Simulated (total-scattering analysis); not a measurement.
# Fluorite-type CaF₂: G(r) peak by peak

96 atoms of fluorite-type CaF₂ at 1000 K were simulated by ab initio molecular dynamics, DFT, PBEsol, plane waves, PAW, Langevin thermostat, no spin, fixed volume, run in the unnamed code. The density is 3.02 g/cm³, the mean pressure 0.7 GPa. All curves are averages over 4.5 ps.

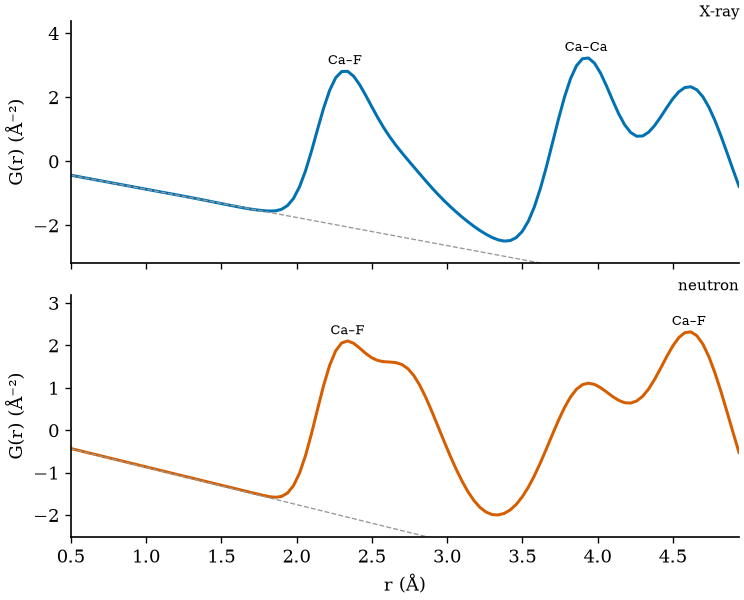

In the X-ray curve the peak at 2.32 Å comes mainly from Ca–F pairs and that at 3.92 Å from Ca–Ca pairs. In the neutron curve the peak at 2.34 Å comes mainly from Ca–F pairs and that at 4.61 Å from Ca–F pairs. X-rays bring out Ca–Ca (28 % of their weight at Q = 0, 9 % for neutrons), neutrons F–F (50 % against 22 %). The dashed line is −4πρ₀r, with 0.0698 atoms per Å³; G(r) runs along it at small r, where there are no pairs. The curves include the broadening of a measurement up to Q = 25 Å⁻¹ with a Lorch window.

Cost of the run (unnamed code, dynamics of 3000 steps, PBEsol, CaF2, 96 atoms, k-mesh 1×1×1, cutoff 420 eV): 17 min of wall time on 1 × NVIDIA GB200 (shared by up to 2 runs) with 16 threads of Arm Neoverse V2, shared host.
